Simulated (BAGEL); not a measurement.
# C2H2ClSe− (SMILES C=C(Cl)[Se-]): HF/6-31G(d) (density fitting with qzvpp-jkfit, spherical functions)

Aim: the vertical ionisation energy of C2H2ClSe− at HF/6-31G* (density fitting with qzvpp-jkfit, spherical functions), from 2 runs. 

Program for the calculation: BAGEL 1.2.2.

4 further runs of the same task are left out: 4 that didn't finish.

## (1) The structure to begin with

The species is C2H2ClSe− (6 atoms), meant as a singlet with charge -1. SMILES: `C=C(Cl)[Se-]`. The shape comes from GFN2-xTB, which is rough for such elements, and wasn't checked as a minimum.

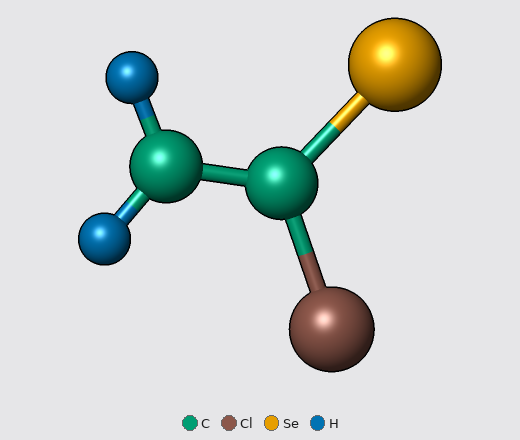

The structure, seen from a chosen angle (carbon teal, chlorine brown, selenium amber, hydrogen blue).

## (2) The energy at HF/6-31G(d) (density fitting with qzvpp-jkfit, spherical functions)

File input.json:

```json
{ "bagel" : [

{
  "title" : "molecule",
  "basis" : "6-31gs.json",
  "df_basis" : "qzvpp-jkfit",
  "angstrom" : "true",
  "geometry" : [
    { "atom" : "C", "xyz" : [    0.602270,    0.080310,    0.510290 ] },
    { "atom" : "C", "xyz" : [   -0.403800,   -0.058580,   -0.343140 ] },
    { "atom" : "Cl", "xyz" : [   -1.364610,    1.356570,   -0.687360 ] },
    { "atom" : "Se", "xyz" : [   -0.883550,   -1.629610,   -1.210010 ] },
    { "atom" : "H", "xyz" : [    1.216880,   -0.770130,    0.747260 ] },
    { "atom" : "H", "xyz" : [    0.832820,    1.021430,    0.982950 ] }
  ]
},
{
  "title" : "hf",
  "charge" : -1
},
{
  "title" : "print",
  "file" : "orbitals.molden",
  "orbitals" : "true"
}

]}
```

The basis set 6-31G* is read from a file made from the Basis Set Exchange's data (not shown).

On the command line:

```console
BAGEL_NUM_THREADS=1 BAGEL input.json > input.out
```

What it wrote:

```text
* using 1 threads per process

  ===============================================================
  ===============================================================

  *** Geometry ***

  { "atom" : "C", "xyz" : [      1.138125,      0.151764,      0.964308 ] },
  { "atom" : "C", "xyz" : [     -0.763071,     -0.110700,     -0.648441 ] },
  { "atom" : "Cl", "xyz" : [     -2.578739,      2.563546,     -1.298922 ] },
  { "atom" : "Se", "xyz" : [     -1.669668,     -3.079517,     -2.286588 ] },
  { "atom" : "H", "xyz" : [      2.299570,     -1.455335,      1.412117 ] },
  { "atom" : "H", "xyz" : [      1.573802,      1.930223,      1.857506 ] },

  Number of auxiliary basis functions:      580

  Since a DF basis is specified, we compute 2- and 3-index integrals:
    o Being stored without compression. Storage requirement is 0.031 GB

  Number of basis functions:       82
  Number of electrons      :       65

    * METHOD: MOLECULE                             0.41

  *** RHF ***

  === Nuclear Repulsion ===
   287.1219254891

      * DIIS with orbital gradients will be used.

  === RHF iteration (6-31gs.json) ===
      0      -2935.80842563          0.01161431           0.12
      1      -2935.90531311          0.00548846           0.11
      2      -2935.91741587          0.00135762           0.12
      3      -2935.91867307          0.00036112           0.11
      4      -2935.91879279          0.00013289           0.12
      5      -2935.91881196          0.00005891           0.11
      6      -2935.91881675          0.00001750           0.12
      7      -2935.91881749          0.00000627           0.12
      8      -2935.91881754          0.00000157           0.12
      9      -2935.91881755          0.00000063           0.12
     10      -2935.91881755          0.00000021           0.12
     11      -2935.91881755          0.00000009           0.12
     12      -2935.91881755          0.00000003           0.11
     13      -2935.91881755          0.00000001           0.11
     14      -2935.91881755          0.00000000           0.11
    * SCF iteration converged.

    * Permanent dipole moment:
           (   -0.288818,    -0.853869,    -0.493485) a.u.

    * METHOD: HF                                   2.03

    * METHOD: PRINT                                0.02

  ===============================================================
```

Wall time 2.6 s (1 thread of Arm Neoverse V1, shared host); peak memory 0.15 GiB.

## (3) Doublet neutral C2H2ClSe

File input.json:

```json
{ "bagel": [

{
  "title": "molecule",
  "basis": "6-31gs.json",
  "df_basis": "qzvpp-jkfit",
  "angstrom": "true",
  "geometry": [
    { "atom": "C", "xyz": [    0.602270,    0.080310,    0.510290 ] },
    { "atom": "C", "xyz": [   -0.403800,   -0.058580,   -0.343140 ] },
    { "atom": "Cl", "xyz": [   -1.364610,    1.356570,   -0.687360 ] },
    { "atom": "Se", "xyz": [   -0.883550,   -1.629610,   -1.210010 ] },
    { "atom": "H", "xyz": [    1.216880,   -0.770130,    0.747260 ] },
    { "atom": "H", "xyz": [    0.832820,    1.021430,    0.982950 ] }
  ]
},
{
  "title": "uhf",
  "nopen": 1
},
{
  "title": "print",
  "file": "orbitals.molden",
  "orbitals": "true"
}

]}
```

The basis set 6-31G* is read from a file made from the Basis Set Exchange's data (not shown).

On the command line:

```console
BAGEL_NUM_THREADS=1 BAGEL input.json > input.out
```

What it wrote:

```text
* using 1 threads per process

  ===============================================================
  ===============================================================

  *** Geometry ***

  { "atom" : "C", "xyz" : [      1.138125,      0.151764,      0.964308 ] },
  { "atom" : "C", "xyz" : [     -0.763071,     -0.110700,     -0.648441 ] },
  { "atom" : "Cl", "xyz" : [     -2.578739,      2.563546,     -1.298922 ] },
  { "atom" : "Se", "xyz" : [     -1.669668,     -3.079517,     -2.286588 ] },
  { "atom" : "H", "xyz" : [      2.299570,     -1.455335,      1.412117 ] },
  { "atom" : "H", "xyz" : [      1.573802,      1.930223,      1.857506 ] },

  Number of auxiliary basis functions:      580

  Since a DF basis is specified, we compute 2- and 3-index integrals:
    o Being stored without compression. Storage requirement is 0.031 GB

  Number of basis functions:       82
  Number of electrons      :       65

    * METHOD: MOLECULE                             0.38

  *** Open-shell HF ***

  === Nuclear Repulsion ===
   287.1219254891

      * DIIS with orbital gradients will be used.

  === UHF iteration (6-31gs.json) ===
      0      -2935.76322290          0.02130847           0.23
      1      -2935.83917110          0.01310554           0.22
      2      -2935.85870611          0.00888052           0.21
      3      -2935.87106398          0.00153501           0.21
      4      -2935.87519202          0.00091402           0.21
      5      -2935.87683068          0.00058055           0.22
      6      -2935.87807522          0.00017520           0.22
      7      -2935.87817821          0.00008381           0.22
      8      -2935.87824298          0.00006220           0.22
      9      -2935.87832036          0.00003496           0.22
     10      -2935.87836457          0.00001633           0.23
     11      -2935.87837454          0.00000830           0.22
     12      -2935.87837629          0.00000294           0.21
     13      -2935.87837635          0.00000100           0.21
     14      -2935.87837637          0.00000045           0.22
     15      -2935.87837637          0.00000022           0.21
     16      -2935.87837637          0.00000010           0.21
     17      -2935.87837637          0.00000007           0.21
     18      -2935.87837637          0.00000005           0.22
     19      -2935.87837638          0.00000004           0.22
     20      -2935.87837638          0.00000003           0.22
     21      -2935.87837638          0.00000003           0.22
     22      -2935.87837638          0.00000003           0.21
     23      -2935.87837638          0.00000002           0.22
     24      -2935.87837638          0.00000001           0.22
    * SCF iteration converged.

    * S^2 (UHF) is 0.9454

    * Permanent dipole moment:
           (   -0.631234,     0.128985,    -0.469893) a.u.

    * METHOD: UHF                                  5.74

    * METHOD: PRINT                                0.02

  ===============================================================
```

Run time: 6.3 s. Hardware: 1 thread of Arm Neoverse V1, shared host; peak memory 0.15 GiB.

## (4) Summary of results

Level: HF/6-31G* (density fitting with qzvpp-jkfit, spherical functions).

```
                                                                quantity           value
                                         singlet C2H2ClSe−: total energy  -2935.91882 Eh
                                          singlet C2H2ClSe−: HOMO energy        -2.35 eV
                                          singlet C2H2ClSe−: LUMO energy         9.21 eV
singlet C2H2ClSe−: HOMO–LUMO gap (to an unbound level, set by the basis)        11.56 eV
                                  doublet neutral C2H2ClSe: total energy  -2935.87838 Eh
                                 doublet neutral C2H2ClSe: dipole moment          2.03 D
                                          doublet neutral C2H2ClSe: ⟨S²⟩           0.945
                     vertical detachment energy (to the doublet neutral)        1.100 eV
```

In words: The vertical ionisation energy comes to 1.10 eV (25 kcal/mol). −ε(HOMO) before ionisation, 2.35 eV, is 1.25 eV above this ionisation energy. ⟨S²⟩ (doublet neutral C2H2ClSe) is 0.95 where a pure doublet has 0.75: the reference is spin-contaminated.
